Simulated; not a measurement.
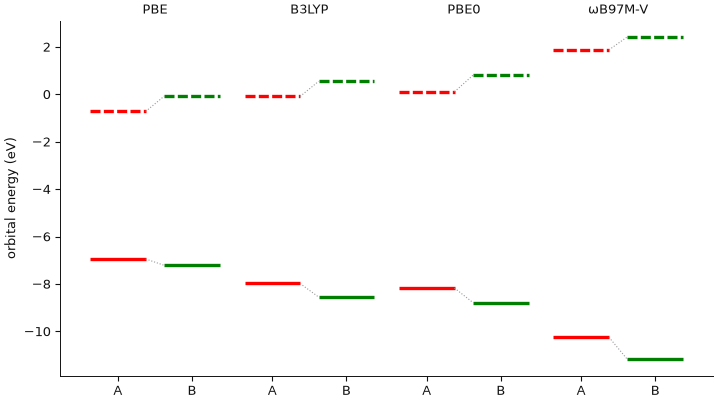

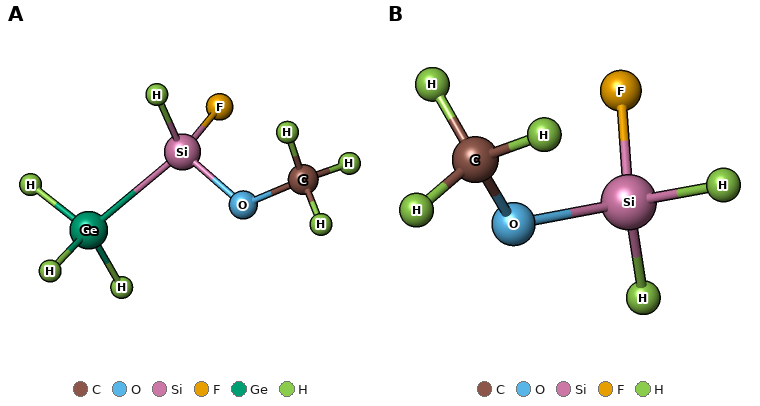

One change: A, CH₇FGeOSi (SMILES CO[Si@@H](F)[GeH3]), becomes B, CH₅FOSi (SMILES CO[SiH2]F). GeH₃ on Si is replaced by H. HOMO (solid) and LUMO (dashed) computed in def2-TZVPP at PBE0-D4/def2-TZVP geometries, both minima by their frequencies, gas phase. Empty levels above zero depend strongly on the basis.

Question: What does the change do to HOMO and LUMO?

Answer: PBE: the HOMO falls by 0.27 eV, the LUMO rises by 0.65 eV, and the separation goes from 6.22 to 7.14 eV. B3LYP: the HOMO falls by 0.57 eV, the LUMO rises by 0.64 eV, and the separation goes from 7.89 to 9.10 eV. PBE0: the HOMO falls by 0.61 eV, the LUMO rises by 0.70 eV, and the separation goes from 8.28 to 9.60 eV. ωB97M-V: the HOMO falls by 0.94 eV, the LUMO rises by 0.55 eV, and the separation goes from 12.12 to 13.61 eV.

Question: Do the functionals agree on the effect?

Answer: They agree on the direction for both levels; the HOMO shift lies between −0.94 and −0.27 eV and the LUMO shift between 0.55 and 0.70 eV, while the separations themselves differ by up to 6.5 eV between functionals.

Caveats: one conformer of each flexible molecule.
